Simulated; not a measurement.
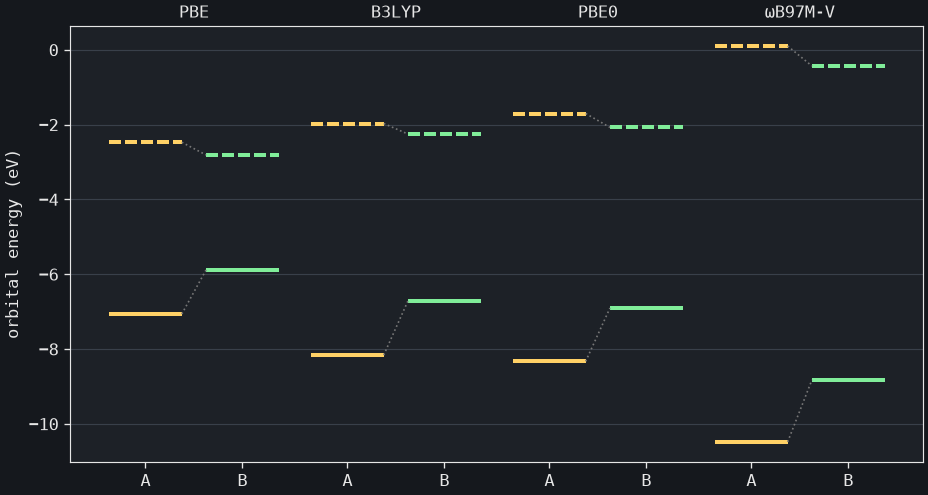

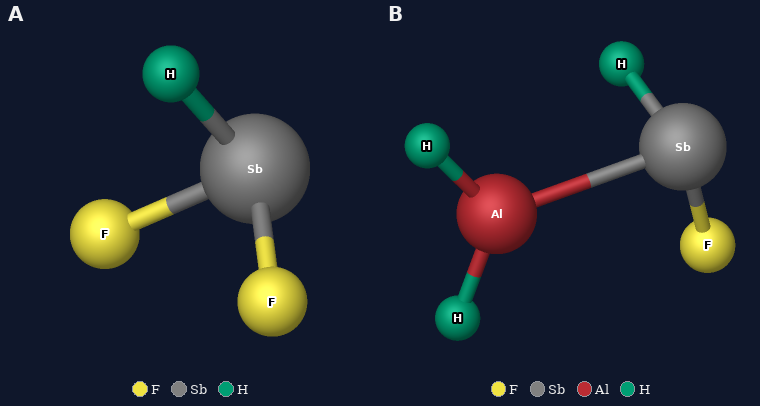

One change: A, SbHF₂ (SMILES [F][SbH][F]), becomes B, AlSbH₃F (SMILES [F][SbH][AlH2]). F on Sb is replaced by AlH₂. HOMO (solid) and LUMO (dashed) computed in def2-TZVPP at PBE0-D4/def2-TZVP geometries, both minima by their frequencies, gas phase. Empty levels above zero depend strongly on the basis.

> What does the change do to HOMO and LUMO?

PBE: the HOMO rises by 1.18 eV, the LUMO falls by 0.34 eV, and the separation goes from 4.59 to 3.07 eV. B3LYP: the HOMO rises by 1.45 eV, the LUMO falls by 0.28 eV, and the separation goes from 6.19 to 4.46 eV. PBE0: the HOMO rises by 1.42 eV, the LUMO falls by 0.37 eV, and the separation goes from 6.62 to 4.83 eV. ωB97M-V: the HOMO rises by 1.66 eV, the LUMO falls by 0.53 eV, and the separation goes from 10.58 to 8.39 eV.

> Do the functionals agree on the effect?

They agree on the direction for both levels; the HOMO shift lies between 1.18 and 1.66 eV and the LUMO shift between −0.53 and −0.28 eV, while the separations themselves differ by up to 6.0 eV between functionals.

Note: core potentials past krypton; spin-orbit coupling is left out, and with Sb it can shift these values.
